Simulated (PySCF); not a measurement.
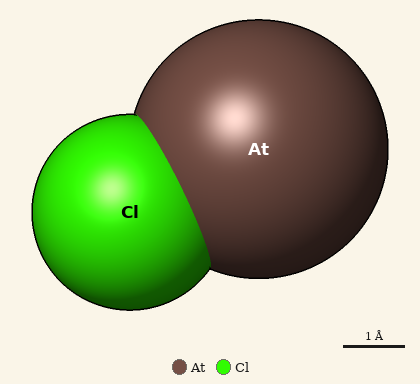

A diatomic species, drawn at its BP86/cc-pVDZ(-PP) (UKS) bond length. State: charge +1, doublet. Singly occupied orbitals: π↑. Program: PySCF 2.14.0; At cc-pVDZ-PP with ECP60, Cl cc-pV(D+d)Z; scalar-relativistic core potentials.

Give the equilibrium distance, the harmonic wavenumber and the dissociation energy to ground-configuration atoms with BP86/cc-pVDZ(-PP) (UKS); CCSD(T)/cc-pVDZ(-PP) (UHF); PBE/cc-pVDZ(-PP) (UKS); PBEsol/cc-pVDZ(-PP) (UKS); revPBE/cc-pVDZ(-PP) (UKS).

The species is AtCl⁺.

```tsv
level	r_e (Å)	ω_e (cm⁻¹)	D_e (eV)
BP86/cc-pVDZ(-PP) (UKS)	2.400	369	2.63
CCSD(T)/cc-pVDZ(-PP) (UHF)	2.405	365	1.56
PBE/cc-pVDZ(-PP) (UKS)	2.395	373	2.65
PBEsol/cc-pVDZ(-PP) (UKS)	2.377	385	2.92
revPBE/cc-pVDZ(-PP) (UKS)	2.403	367	2.41
```
